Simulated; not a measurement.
**YLuAs2 (ordered alloy on rocksalt lattice): testing the settings of optics runs**

Aim: run 3 optics inputs for YLuAs2 (ordered alloy on rocksalt lattice) as typed, and read from each log whether it ends well.

Program: an electronic-structure code. Level of theory: plane waves, PAW; the settings change from run to run, as each input shows. These are calculated values, not measurements.

4 further runs of the same task are left out: 4 that didn't finish.

### 1 The system as given

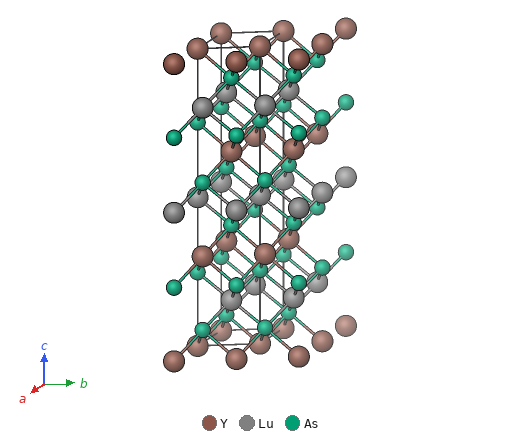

The starting structure, seen slightly off an axis (yttrium brown, lutetium grey, arsenic teal). 2×2×1 cells are drawn. Atoms on the faces are drawn again on the opposite ones. The cell drawn here is the conventional one.

As a file:

```cif
data_structure
_symmetry_space_group_name_H-M 'P 1'
_symmetry_Int_Tables_number 1
_cell_length_a 7.0367
_cell_length_b 7.0367
_cell_length_c 7.0367
_cell_angle_alpha 33.623
_cell_angle_beta 33.623
_cell_angle_gamma 33.623
_cell_volume 95.17
loop_
_atom_site_label
_atom_site_type_symbol
_atom_site_fract_x
_atom_site_fract_y
_atom_site_fract_z
_atom_site_occupancy
Y1 Y 0.00000 0.00000 0.00000 1
Lu1 Lu 0.50000 0.50000 0.50000 1
As1 As 0.24788 0.24788 0.24788 1
As2 As 0.75212 0.75212 0.75212 1
```

Cell and atoms come from an earlier r2SCAN relaxation. No run includes spin-orbit coupling, which matters for Lu.

### 2 Run 1

input.yaml

```yaml
crystal:
  lattice:
    - [2.0351943481, 1.1750200047, 6.632643202]
    - [-2.0351943481, 1.1750200047, 6.632643202]
    - [0.0, -2.3500400095, 6.632643202]
  atoms:
    - { symbol: "Y", position: [1.0, 0.0, 0.0] }
    - { symbol: Lu, position: [0.5, 0.5, 0.5] }
    - { symbol: As, position: [0.2478776929, 0.2478776929, 0.2478776929] }
    - { symbol: As, position: [0.7521223071, 0.7521223071, 0.7521223071] }
kpoints:
  mp_grid: { grid: [4, 4, 4] }
hamiltonian:
  xc: pbe
scf:
  occupations: { method: fermi_dirac, width: 0.02 }
output:
  optics:
    e_range: [0, 15]
    de: 40
    sigma: 0.15
    scissors: 0
    scheme: fermi_dirac
    drude_damping: 0.1
    bands: auto
  write_density: true
  write_potential: true
  elf: true
  volumetric_format: npy
```

On the command line:

```sh
> dft run input.yaml --threads 4 --pin off --max-ram 3686MiB --backend cpu --events-out ev --progress --plain --runs-dir out
```

The log of the run, cut to the lines that bear on the results:

```text
Warning: RAYON_NUM_THREADS=4 ignored (pool sized by the plan → 4); use --threads N
[...]
Pseudopotentials: kind: paw
Pseudopotential: Y, paw, valence charge 11, recommended cutoff 420 eV (normal), Y.paw
Pseudopotential: Lu, paw, valence charge 25, recommended cutoff 420 eV (normal), Lu.paw
Pseudopotential: As, paw, valence charge 15, recommended cutoff 420 eV (normal), As.paw
Functional definition: PBE
[...]
Crystal: 4 atoms, lattice volume = 95.168 Å³
Basis set: ecut = 420 eV, 1853 PW (Γ), FFT grids on a1−a2, a2, −a2+a3
Bands: 40, of which v1, the nominal top of the filled ones, is band 33 counted from 1 (32 counted from 0)
Symmetry: 12 space group operations
Space group: R-3m (ITA 166), of the structure as read, at distance tolerance 4.6e-5 Å
k-points: 13 of 64
[...]
SCF iter   1: F=—  HF=-28299.326301 eV  |F-HF|=—  |Δ(HF+E_count)|=         —  Δρ=1.21e-3  dr2=2.26e-3  ethr=1.77e-3  ⟨swp⟩=6.0  Hψ=2196  notcnv=0  defer=1
[...]
SCF iter  11: F=-28299.324442 eV  HF=-28299.324442 eV  |F-HF|=0.00e0  |Δ(HF+E_count)|=    0.00e0  Δρ=4.57e-8  dr2=1.09e-12  ethr=1.00e-12  ⟨swp⟩=9.0  Hψ=2150  notcnv=0
[...]
NSCF: frozen V_eff on 13 k-points
[...]
SCF converged after 11 iterations
Free energy (F): -28299.324442 eV
[...]
E sigma→0 (E₀):  -28299.324442 eV
Entropy (-TS):   -0.000000 eV (-0.000 meV/atom)
Fermi energy:    11.950702 eV
[...]
--- Band table (eV; the first three rows and the last of 13) ---
[...]
```

Run time: 1.8 min. Hardware: 4 threads of Arm Neoverse V2, shared host; peak memory 1.2 GiB.

**Diagnosis.** The run ended without an error, but left no usable result. The energy step is wider than the whole range. Fix: take a step of about 0.05 eV.

### 3 Run 2

input.yaml: that of step 2 with these lines changed.

```diff
@@ -13,3 +13,3 @@
 hamiltonian:
-  xc: pbe
+  xc: lda
 scf:
@@ -18,12 +18,8 @@
   optics:
-    e_range: [0, 15]
-    de: 40
-    sigma: 0.15
+    e_range: [0.5, 20]
+    de: 0.05
+    sigma: 0.03
     scissors: 0
-    scheme: fermi_dirac
-    drude_damping: 0.1
-    bands: auto
-  write_density: true
-  write_potential: true
-  elf: true
-  volumetric_format: npy
+    scheme: gaussian
+    drude_damping: 0.2
+    bands: { spectra_wanted_up_to: 20 }
```

On the command line:

```sh
> dft run input.yaml --threads 4 --pin off --max-ram 3686MiB --backend cpu --events-out ev --progress --plain --runs-dir out
```

The log of the run:

```text
Warning: RAYON_NUM_THREADS=4 ignored (pool sized by the plan → 4); use --threads N
basis.fft_grid_basis auto: the FFT boxes are laid along the combinations [[1, 0, -1], [0, 1, -1], [0, 0, 1]] of the cell's own vectors, 4.070, 4.070 and 7.037 Å long. The dense box has 30×30×48 points. Along the cell's own vectors, as sized, it would have 48×48×48, 2.56 times as many. Of the 12 symmetry operations that the crystal satisfies within crystal.symmetry.tolerance (time reversal apart; of a slab, those that keep its plane) the dense box along the cell's own vectors carries 12, and the one as laid loses 8 of those. basis.fft_grid_basis: typed keeps the cell's own vectors: state it where this run's energies or levels are differenced outside the engine with another run's, or held beside a run that keeps those vectors.
Engine: dft, aarch64-unknown-linux-gnu
[... 4 set-up lines as earlier in the session ...]
Functional definition: SPW92
  exchange = slater_x
  correlation = pw_c
Crystal: 4 atoms, lattice volume = 95.168 Å³
Basis set: ecut = 420 eV, 1853 PW (Γ), FFT grids on a1−a3, a2−a3, a3
Bands: 40, of which v1, the nominal top of the filled ones, is band 33 counted from 1 (32 counted from 0)
[... 2 set-up lines as earlier in the session ...]
k-points: 13 of 64
Non-local potential: Y, projectors of the file, l = 0: 3, l = 1: 2, l = 2: 2, l = 3: 1
Non-local potential: Lu, projectors of the file, l = 0: 3, l = 1: 2, l = 2: 2, l = 3: 3
Non-local potential: As, projectors of the file, l = 0: 2, l = 1: 2, l = 2: 3, l = 3: 1
PAW form: soft (Blöchl's): semilocal exchange-correlation on the pseudo side does not see the compensation charge
PAW frozen core: Y, regenerated for the run's functional, and the local potential with it (the file was generated under x = pbe(κ = 0.804, μ = 0.2195149727645171), c = pbe(β = 0.06672455060314922))
PAW frozen core: Lu, regenerated for the run's functional, and the local potential with it (the file was generated under x = pbe(κ = 0.804, μ = 0.2195149727645171), c = pbe(β = 0.06672455060314922))
PAW frozen core: As, regenerated for the run's functional, and the local potential with it (the file was generated under x = pbe(κ = 0.804, μ = 0.2195149727645171), c = pbe(β = 0.06672455060314922))
PAW one-centre angular grid: Y, 590 points (default); XC on 64 Gauss nodes
PAW one-centre angular grid: Lu, 590 points (default); XC on 64 Gauss nodes
PAW one-centre angular grid: As, 590 points (default); XC on 64 Gauss nodes
Initial density: superposition of atomic densities (neutral atoms: chi_scale 0, normalization atom), corrected by the library's trained network
Initial wavefunctions: pseudopotential atomic-orbital guess
Functional: x = slater, c = lda
SCF iter   1: F=—  HF=-27791.987955 eV  |F-HF|=—  |Δ(HF+E_count)|=         —  Δρ=4.60e-3  dr2=1.16e-2  ethr=1.77e-3  ⟨swp⟩=6.1  Hψ=2207  notcnv=0  defer=1
preconditioner: auto → Resta (q_TF=auto, 2.567 Å⁻¹)  ε∞=5.6  [insulator: Δε(μ)=0.548 eV  Ē_g=10.672 eV  σ=0.020 eV  W_gap=1.00  n_scr=28 (ndim 8)  ℏωp=22.8 eV  f_vac=0.000  D(μ)=0.00/eV (n_scr^D=0)  ε∞_Penn≈5.6]
SCF iter   2: F=—  HF=-27791.983429 eV  |F-HF|=—  |Δ(HF+E_count)|=   4.53e-3  Δρ=2.53e-3  dr2=3.23e-3  ethr=1.76e-5  ⟨swp⟩=3.1  Hψ=1198  notcnv=0  defer=21
SCF iter   3: F=—  HF=-27791.983506 eV  |F-HF|=—  |Δ(HF+E_count)|=   7.65e-5  Δρ=9.70e-4  dr2=8.19e-4  ethr=4.90e-6  ⟨swp⟩=2.5  Hψ=990  notcnv=0  defer=21
SCF iter   4: F=—  HF=-27791.982703 eV  |F-HF|=—  |Δ(HF+E_count)|=   8.03e-4  Δρ=3.67e-4  dr2=1.28e-4  ethr=1.24e-6  ⟨swp⟩=3.0  Hψ=1122  notcnv=0  defer=21
SCF iter   5: F=—  HF=-27791.982670 eV  |F-HF|=—  |Δ(HF+E_count)|=   3.30e-5  Δρ=1.02e-4  dr2=1.25e-5  ethr=1.93e-7  ⟨swp⟩=2.2  Hψ=929  notcnv=0  defer=21
SCF iter   6: F=—  HF=-27791.982658 eV  |F-HF|=—  |Δ(HF+E_count)|=   1.23e-5  Δρ=4.38e-5  dr2=2.11e-6  ethr=1.90e-8  ⟨swp⟩=3.0  Hψ=1028  notcnv=0  defer=21
SCF iter   7: F=—  HF=-27791.982659 eV  |F-HF|=—  |Δ(HF+E_count)|=   1.46e-6  Δρ=1.61e-5  dr2=1.94e-7  ethr=3.19e-9  ⟨swp⟩=2.3  Hψ=906  notcnv=0  defer=21
SCF iter   8: F=—  HF=-27791.982659 eV  |F-HF|=—  |Δ(HF+E_count)|=   5.20e-9  Δρ=2.86e-6  dr2=8.46e-9  ethr=2.94e-10  ⟨swp⟩=2.0  Hψ=920  notcnv=0  defer=21
SCF iter   9: F=—  HF=-27791.982659 eV  |F-HF|=—  |Δ(HF+E_count)|=  4.00e-11  Δρ=5.21e-7  dr2=2.23e-10  ethr=1.28e-11  ⟨swp⟩=2.0  Hψ=885  notcnv=0  defer=21
SCF iter  10: F=—  HF=-27791.982659 eV  |F-HF|=—  |Δ(HF+E_count)|=  1.64e-10  Δρ=1.30e-7  dr2=1.49e-11  ethr=1.00e-12  ⟨swp⟩=2.1  Hψ=917  notcnv=0  defer=21
SCF iter  11: F=-27791.982659 eV  HF=-27791.982659 eV  |F-HF|=1.09e-11  |Δ(HF+E_count)|=  3.64e-12  Δρ=2.67e-8  dr2=6.94e-13  ethr=1.00e-12  ⟨swp⟩=9.5  Hψ=2125  notcnv=0
SCF 1 converged in 11 iterations: F = -27791.982659 eV  dr2 = 6.94e-13
NSCF: frozen V_eff on 13 k-points
Optics k sum: 0 of 13 k-points
[...]
output.optics: what the bands over the 86 summed would add to eps1, eps2 and the energy-loss function is held between a lower and an upper bound (7 Lanczos steps). eps1, eps2 and their loss function (loss_summed_bands) are given on every row as the summed bands alone make them. Along an axis, on a row where the two bounds hold the loss function to about 1 % of the greater of itself and 0.5 % of |1/eps|, its cell (loss_completed) is given, with the completed eps1 and eps2 that it is formed of (a cell that is left empty reads nan in the table and null in the record). The two bounds hold it so along every axis on all 391 rows up to 20.000 eV. The run works to bound the rows up to 20.000 eV and no higher ones: a peak of the loss function over that energy may be left empty with no warning. To have the run work for it, set output.optics.bands.spectra_wanted_up_to to a higher energy. perfect_screening_sum, loss_f_sum_n_eff and, beside carriers, perfect_screening_limit are those of loss_summed_bands: over the bounded function the two sums would run over rows that are not all bounded, and lack what the bands left out lay past the top of the energy grid. Bounded is said of the bands left out alone, which are those that the basis at basis.ecutwfc holds: it says nothing of that cutoff, of the k-point mesh, of what the sum inside its cells errs by (eps2_relative_error), of the factors of all_electron_strengths, nor of how far the SCF is converged. The bands left out are taken at the k-points, and what their mean over the points' cells stands off that by is in neither bound: the run's estimate of it, which the test of a row counts in, is 0.10 % of |eps| at the most among the values given; where the mean stood off by over 0.5 % the points' spread read 0.1 to 3 times that
SCF converged after 11 iterations
Free energy (F): -27791.982659 eV
Harris-Foulkes:  -27791.982659 eV  (|F-HF|=1.09e-11)
Internal energy: -27791.982659 eV  (E = F + TS)
E sigma→0 (E₀):  -27791.982659 eV
Entropy (-TS):   -0.000000 eV (-0.000 meV/atom)
Fermi energy:    11.616932 eV
--- Per-component energies (eV) ---
  E_band       = -551.774430
  E_kinetic    = 934.325139
  E_local      = -11441.182488  (includes V_loc(G=0)·N_el)
  E_nonlocal   = -690.115675
  E_hartree    = 5260.847183
  E_xc         = -548.568588
  E_vxc        = -618.958692  (∫ρ·V_xc dr)
  E_paw        = -13367.992377  (= ΣΔE_a)
  E_vpaw       = 742.462935  (= ΣTr[D̂ρ^β])
  E_aug_tail   = 0.000043  (compensation charges beyond the density's cutoff)
  E_ewald      = -7946.094577
  E_core_change = 6.798681  (= ΣΔE_core)
  E_smearing   = -0.000000  (= −TS)
  E_closure    = -0.000000  (closes the sum)
  Σ components = -27791.982659   (vs F -27791.982659, Δ=0.00e0)
--- Band table (eV; the first three rows and the last of 13) ---
  k-point 0: bands = ["-44.4234", "-30.7275", "-22.9627", "-22.9627", "-22.9616", "-22.9616", "-22.9491", "-22.9489", "-22.9442", "-22.9442", "-22.9435", "-22.9435", "-15.1404", "-15.0755", "-15.0755", "-10.8379", "-10.7159", "-10.7159", "0.3496", "1.9067", "6.7359", "6.7359", "6.7406", "6.7515", "6.7629", "6.7629", "6.7804", "6.9687", "9.5701", "9.5701", "12.1845", "12.1845", "12.2062", "12.9926", "12.9926", "13.0004", "13.8453", "13.8453", "14.8221", "15.3235"]
  k-point 1: bands = ["-44.4224", "-30.7230", "-22.9625", "-22.9625", "-22.9616", "-22.9613", "-22.9488", "-22.9486", "-22.9441", "-22.9436", "-22.9436", "-22.9431", "-15.1303", "-15.1205", "-15.0856", "-10.8190", "-10.8005", "-10.7342", "0.9285", "1.7943", "6.7337", "6.7438", "6.7449", "6.7509", "6.7554", "6.7610", "6.7650", "7.7935", "9.1386", "9.1838", "9.7877", "10.5914", "10.8579", "12.8062", "14.1276", "14.2451", "14.4172", "15.1464", "15.3663", "15.4886"]
  k-point 2: bands = ["-44.4215", "-30.7185", "-22.9624", "-22.9617", "-22.9616", "-22.9614", "-22.9484", "-22.9483", "-22.9439", "-22.9438", "-22.9430", "-22.9428", "-15.1661", "-15.1191", "-15.0957", "-10.8851", "-10.7976", "-10.7523", "1.6398", "1.7021", "6.7273", "6.7451", "6.7531", "6.7558", "6.7659", "6.7670", "6.7711", "7.8459", "8.1310", "9.2877", "9.4556", "10.0755", "10.1412", "13.0129", "13.1138", "15.5310", "15.6904", "15.7397", "15.8999", "16.3364"]
  k-point 12: bands = ["-44.4234", "-30.7275", "-22.9624", "-22.9624", "-22.9619", "-22.9619", "-22.9490", "-22.9490", "-22.9439", "-22.9439", "-22.9438", "-22.9438", "-15.1396", "-15.0755", "-15.0755", "-10.8416", "-10.7159", "-10.7159", "0.9112", "1.1286", "6.7046", "6.7324", "6.7324", "6.7434", "6.7623", "6.7623", "6.7804", "8.7751", "9.1358", "10.3383", "10.3383", "10.4628", "10.4628", "13.6175", "13.6833", "13.8492", "13.8492", "14.1027", "14.1027", "16.4154"]
```

It took 58 s on 4 threads of Arm Neoverse V2, shared host; peak memory 0.91 GiB.

From the head of optics.tsv:

```
# eps2_relative_error = 0.0085
# drude_weight_relative_error = 0.0500
# drude_damping_ev = 2e-1
# drude_plasma_energy_squared_ev2(xx yy zz xy xz yz) = 6.480443 6.480443 6.494663 0.000000 0.000000 -0.000000
# drude_plasma_energy_ev(xx yy zz) = 2.545671 2.545671 2.548463
# f_sum_n_eff(xx yy zz) = 32.868595 32.868595 32.837263 of n_electrons = 66.000000
# n_bands = 86
# n_bands_set_by = photon_energy
# valid_up_to_ev = 25.240173
```

The dielectric function from optics.tsv (yy equals xx), one row in 25 (narrow peaks fall between the rows):

```csv
E (eV),ε₂ xx,ε₂ zz,ε₁ xx,ε₁ zz
0.50,14.36,15.68,-5.14,-4.97
1.75,12.58,12.39,8.28,8.12
3.00,11.40,11.43,6.42,6.38
4.25,11.77,11.79,2.73,2.82
5.50,10.60,10.31,-2.15,-2.09
6.75,6.50,6.68,-3.07,-2.06
8.00,2.97,3.26,-4.63,-4.56
9.25,1.64,1.78,-2.43,-2.55
10.50,0.99,0.99,-0.56,-0.53
11.75,1.07,1.09,-0.67,-0.69
13.00,0.94,0.98,-0.67,-0.70
14.25,0.70,0.72,-0.09,-0.10
15.50,0.31,0.32,-0.27,-0.26
16.75,0.20,0.21,0.09,0.07
18.00,0.17,0.17,0.33,0.33
19.25,0.11,0.11,0.52,0.53
```

Tallest peaks of ε₂ (mean of the periodic axes): 18.6 at 1.15 eV, 12.2 at 4.00 eV, 12.0 at 4.40 eV. The bands are partly filled, so the low end hangs on the mesh and the damping.

(Part 1 of 2 ends here.)
